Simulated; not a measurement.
# Monolayer PdIBr (1T type, a generated structure): what a tunnelling microscope would see

Aim: relax monolayer PdIBr (1T type, a generated structure), then simulate its STM images at several biases.

Method: DFT PBE+D3(BJ), scalar-relativistic, plane waves, PAW.

## (1) Starting point

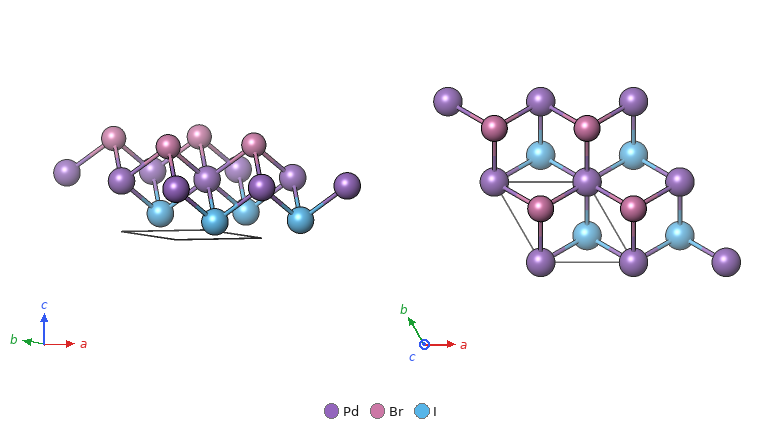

Start, viewed from the side (left, normal up) and from above (right); palladium purple, bromine pink, iodine blue; 2×2 surface cells, with atoms on the cell's edges repeated; the outline under the slab is one cell, and the vacuum is left out.

Structure file:

```
CELL_PARAMETERS angstrom
3.65902 0.00000 0.00000
-1.82951 3.16880 0.00000
0.00000 0.00000 23.10344
ATOMIC_POSITIONS crystal
Pd 0.00000 0.00000 0.50000
Br 0.33333 0.66667 0.56716
I 0.66667 0.33333 0.43284
```

Free-standing sheet.

## (2) Relaxing the sheet and its cell in the plane

The input, input.yaml:

```yaml
crystal:
  lattice:
    - [3.65901744, 0.0, 0.0]
    - [-1.82950872, 3.16880206, 0.0]
    - [0.0, 0.0, 23.1034362841]
  atoms:
    - { symbol: Pd, position: [0.0, 0.0, 0.5] }
    - { symbol: Br, position: [0.33333333, 0.66666667, 0.5671639544] }
    - { symbol: I, position: [0.66666667, 0.33333333, 0.4328360456] }
basis:
  ecutwfc: 420
  fft_grid_basis: typed
kpoints:
  mp_grid: { grid: [12, 12, 1] }
hamiltonian:
  xc: pbe
  dispersion: d3bj
scf:
  occupations: { method: gaussian, width: 0.05 }
output:
  forces: true
  eigenvalues: true
  stress: true
efield:
  axis: 3
  dipole_correction: true
  ramp_width: 0.04
relax:
  adjacent_minimum: "off"
  f_tol: 0.02
  max_steps: 60
  cell: { fix: [c, alpha, beta], stress_tol: 0.05 }
```

Launch:

```bash
> dft run input.yaml --threads 1 --pin off --max-ram 2211MiB --backend cpu --events-out ev --progress --plain --runs-dir out
```

Output, cut to the lines that bear on the results:

```text
Warning: RAYON_NUM_THREADS=1 ignored (pool sized by the plan → 1); use --threads N
[...]
Pseudopotentials: kind: paw
Pseudopotential: Pd, paw, valence charge 18, recommended cutoff 420 eV (normal), Pd.paw
Pseudopotential: Br, paw, valence charge 7, recommended cutoff 420 eV (normal), Br.paw
Pseudopotential: I, paw, valence charge 17, recommended cutoff 420 eV (normal), I.paw
Functional definition: PBE
[...]
Crystal: 3 atoms, lattice volume = 267.877 Å³
Basis set: ecut = 420 eV, 5177 PW (Γ), exchange–correlation on 50×50×320 points (8 copies of the dense FFT grid, shifted against one another)
Bands: 26, of which v1, the nominal top of the filled ones, is band 21 counted from 1 (20 counted from 0)
Symmetry: 6 space group operations
Space group: P3m1 (ITA 156), of the structure as read, at distance tolerance 6.4e-5 Å
k-points: 19 of 144 (time reversal used)
[...]
SCF iter   1: F=—  HF=-17269.838154 eV  |F-HF|=—  |Δ(HF+E_count)|=         —  Δρ=1.37e-3  dr2=8.87e-3  ethr=1.77e-3  p=-0.081 e·Å  D=-5.45e-2 V/Å  ΔV_dip=1.26 eV  dr2_dipole=1.33e-3  V_vac-E_F(+/−)=5.53/4.28 eV  ⟨swp⟩=12.7  Hψ=3480  notcnv=0
[...]
relax step   1: F+E_penalty+E_count = -17269.83884842 eV  Δ(F+E_penalty+E_count) = +0.000e0 eV  max|allowed force component| = 1.427e0 eV/Å  Δτ_max = 0.0000 Å  P = +2.161 GPa  Ω = 267.877 Å³  fix = [c, alpha, beta]  reactions: c +1.773 GPa  (12 SCF iters, dr2 threshold 1.00e-7 eV, accepted)
[...]
Free energy (F): -17270.070567 eV
[...]
E sigma→0 (E₀):  -17270.065616 eV
Entropy (-TS):   -0.009902 eV (-3.301 meV/atom)
Fermi energy:    -1.375942 eV
Dipole field:    D = -0.035339 V/Å  (p = -0.058393 e·Å, saw-weighted, corrected)
Work function:   Φ+ = 5.5037 eV   Φ− = 4.6872 eV
Levels:          The Fermi level and band energies are counted from a zero that moves with the ramp; work functions are not
[...]
--- Forces (eV/Å), atoms counted from 1 ---
  atom   1  Pd     0.00000000    -0.00000000     0.01033764
  atom   2  Br     0.00000000     0.00000000    -0.00844552
  atom   3  I     -0.00000000     0.00000000    -0.00189189
[...]
--- Stress (GPa, compression-positive) ---
        0.002394       0.000000      -0.000000
        0.000000       0.002394       0.000000
        0.000000      -0.000000      -0.006578
  P = ⅓ Tr σ = -0.0006 GPa (-0.006 kbar)
--- Band table (eV; the first three rows and the last of 19) ---
[... band rows left out ...]
[...]
--- Relaxed structure (5 steps of the walk, 5 accepted, 1 SCFs on fresh bases) ---
  F+E_penalty+E_count = -17270.07056744 eV   max|allowed force component| = 1.034e-2 eV/Å   (the final SCF, on the basis selected at the relaxed cell)
  cell:  # Å, volume = 298.9995 Å³
    - [3.8657311223099162, 7.649942899896459e-18, 1.8148458415744194e-83]
    - [-1.9328655611549581, 3.347821356120516, -2.6600636288726305e-84]
    - [1.1459135116708706e-82, 4.676507495871844e-83, 23.1034362841]
  atoms:
    - { symbol: Pd, position: [1.8687132705829838e-18, -3.663554083838531e-33, 0.5026657556618509] }
    - { symbol: Br, position: [0.3333333333333333, 0.6666666666666666, 0.565401968184486] }
    - { symbol: I, position: [0.6666666666666666, 0.3333333333333333, 0.431932276153663] }
```

It took 89 s on 1 thread of Arm Neoverse V2, shared host; peak memory 0.52 GiB.

Step by step:

```
step  energy from step 1 (eV/cell)  largest force component (eV/Å)
   1                        0.0000                          1.4274
   2                       -0.1416                          0.7316
   3                       -0.2222                          0.2105
   4                       -0.2259                          0.1679
   5                       -0.2305                          0.0101
   6                       -0.2317                          0.0103
```

Step 1 is the start. Step 6 repeats the geometry before it on a plane-wave basis chosen anew for that cell, so its energy need not be comparable with the rows above.

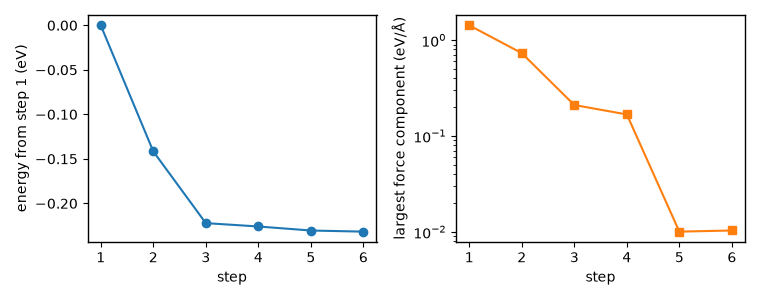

Energy and largest force along the relaxation.

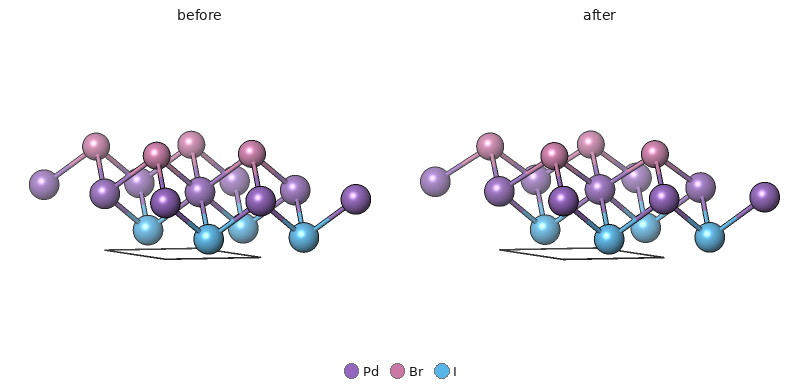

The structure before (left) and after (right) the relaxation, drawn at the same scale.

|  | before | after | change |
| --- | --- | --- | --- |
| a (Å) | 3.659 | 3.866 | +5.6 % |
| b (Å) | 3.659 | 3.866 | +5.6 % |
| γ (°) | 120.00 | 120.00 | +0.0 % |
| thickness between outer atoms (Å) | 3.103 | 3.084 | -0.6 % |

A dipole layer in the vacuum cancels the field that periodic copies would set up if the slab's two faces differ.

Read from this run: work function 5.50 eV (top face), 4.69 eV (bottom face); dipole along +c -0.058 e·Å per cell.

## (3) The cell for the images

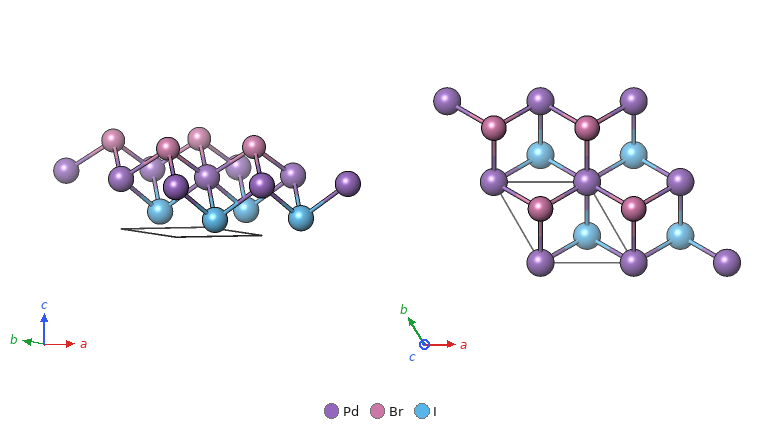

Clean surface before relaxation, seen from the side (left, normal up) and from above (right); palladium purple, bromine pink, iodine blue. 2×2 surface cells are drawn, with atoms on the cell's edges repeated; the outline under the slab is one cell, and the vacuum is left out.

## (4) Relaxing the atoms

The input, input.yaml:

```yaml
crystal:
  lattice:
    - [3.8657311223, 0.0, 0.0]
    - [-1.9328655612, 3.3478213561, 0.0]
    - [0.0, 0.0, 23.0836085257]
  atoms:
    - { symbol: Pd, position: [0.0, 0.0, 0.5040020681] }
    - { symbol: Br, position: [0.3333333333, 0.6666666667, 0.5667921682] }
    - { symbol: I, position: [0.6666666667, 0.3333333333, 0.4332078318] }
basis:
  ecutwfc: 420
  fft_grid_basis: typed
kpoints:
  mp_grid: { grid: [9, 9, 1] }
hamiltonian:
  xc: pbe
  dispersion: d3bj
scf:
  occupations: { method: gaussian, width: 0.05 }
output:
  forces: true
  eigenvalues: true
efield:
  axis: 3
  dipole_correction: true
  ramp_width: 0.04
relax:
  adjacent_minimum: "off"
  f_tol: 0.04
  max_steps: 40
```

Launch:

```bash
> dft run input.yaml --threads 1 --pin off --max-ram 2211MiB --backend cpu --events-out ev --progress --plain --runs-dir out
```

Output, cut to the lines that bear on the results:

```text
Warning: RAYON_NUM_THREADS=1 ignored (pool sized by the plan → 1); use --threads N
[...]
[... 5 set-up lines as earlier in the session ...]
[...]
Crystal: 3 atoms, lattice volume = 298.743 Å³
Basis set: ecut = 420 eV, 5885 PW (Γ), exchange–correlation on 54×54×320 points (8 copies of the dense FFT grid, shifted against one another)
Bands: 26, of which v1, the nominal top of the filled ones, is band 21 counted from 1 (20 counted from 0)
[... 1 set-up line as earlier in the session ...]
Space group: P3m1 (ITA 156), of the structure as read, at distance tolerance 6.7e-5 Å
k-points: 12 of 81 (time reversal used)
[...]
E sigma→0 (E₀):  -17270.061952 eV
Entropy (-TS):   -0.007328 eV (-2.443 meV/atom)
Fermi energy:    -1.385536 eV
Dipole field:    D = -0.035609 V/Å  (p = -0.058789 e·Å, saw-weighted, corrected)
Work function:   Φ+ = 5.5158 eV   Φ− = 4.6938 eV
Levels:          The Fermi level and band energies are counted from a zero that moves with the ramp; work functions are not
[...]
--- Forces (eV/Å), atoms counted from 1 ---
  atom   1  Pd    -0.00000000    -0.00000000     0.02891401
  atom   2  Br     0.00000000     0.00000000     0.00095550
  atom   3  I      0.00000000    -0.00000000    -0.02984323
[...]
--- Band table (eV; the first three rows and the last of 12) ---
[... band rows left out ...]
[...]
--- Relaxed structure (2 steps of the walk, 2 accepted, 0 SCFs on fresh bases) ---
  F+E_penalty+E_count = -17270.06561550 eV   max|allowed force component| = 2.985e-2 eV/Å
  atoms:
    - { symbol: Pd, position: [0.0, 0.0, 0.5040020680999999] }
    - { symbol: Br, position: [0.3333333333333332, 0.6666666666666664, 0.5667921681999999] }
    - { symbol: I, position: [0.6666666666666666, 0.3333333333333332, 0.4332078317999999] }
```

Wall time 17 s (1 thread of Arm Neoverse V2, shared host); peak memory 0.47 GiB.

Relaxation path:

| step | energy from step 1 (eV/cell) | largest force component (eV/Å) |
| --- | --- | --- |
| 1 | 0.0000 | 0.0303 |
| 2 | 0.0000 | 0.0299 |

Step 1 is the start.

From the log: work function 5.52 eV (top face), 4.69 eV (bottom face); dipole along +c -0.059 e·Å per cell.

(Continued in part 2 of 2.)
